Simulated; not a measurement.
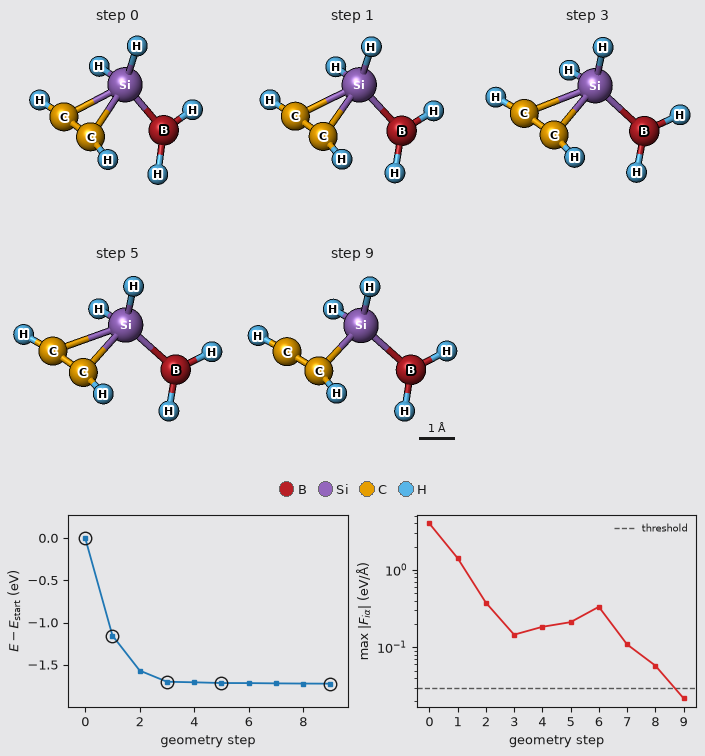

Frames of a relaxation of C2H6BSi (charge +1), marked on the history of the run. Style: ball-and-stick. Shown at a tilt.



Level of theory: RKS PBE-D4/def2-SVP. Settings: force threshold 0.03 eV/Å; at most 250 steps.

Question: What happens along the run?

Answer: An H atom moves most after the best rigid fit: 0.57 Å. Largest moves by element: H 0.57 Å, C 0.38 Å, B 0.37 Å, Si 0.09 Å. Among the contacts that change: C–Si 2.027 → 2.318 Å, B–Si 1.791 → 2.026 Å, B–H 1.079 → 1.213 Å, H–Si 1.587 → 1.494 Å. Among the angles between lasting bonds that change: B–Si–C 85.6° → 100.8°, Si–B–H 99.6° → 114.1°, Si–C–C 68.5° → 82.7°. After 9 geometry steps the energy has fallen by 1.724 eV. Largest force component: 4 eV/Å at the start, 0.022 eV/Å at the end. From step 0 to 1: an H atom moves most (0.19 Å), energy −1.154 eV. From step 1 to 3: an H atom moves most (0.36 Å), energy −0.547 eV. From step 3 to 5: an H atom moves most (0.10 Å), energy −0.015 eV. From step 5 to 9: an H atom moves most (0.06 Å), energy −0.008 eV.

Timing: the run behind this (10 atoms in its input) took 16 s of wall time on 2 threads of Arm Neoverse V1. Command: `dft run in.yaml --threads 2 --pin off --events-out ev --progress --plain --max-ram 4352MiB`. The host was shared with other jobs. The program was a development build.
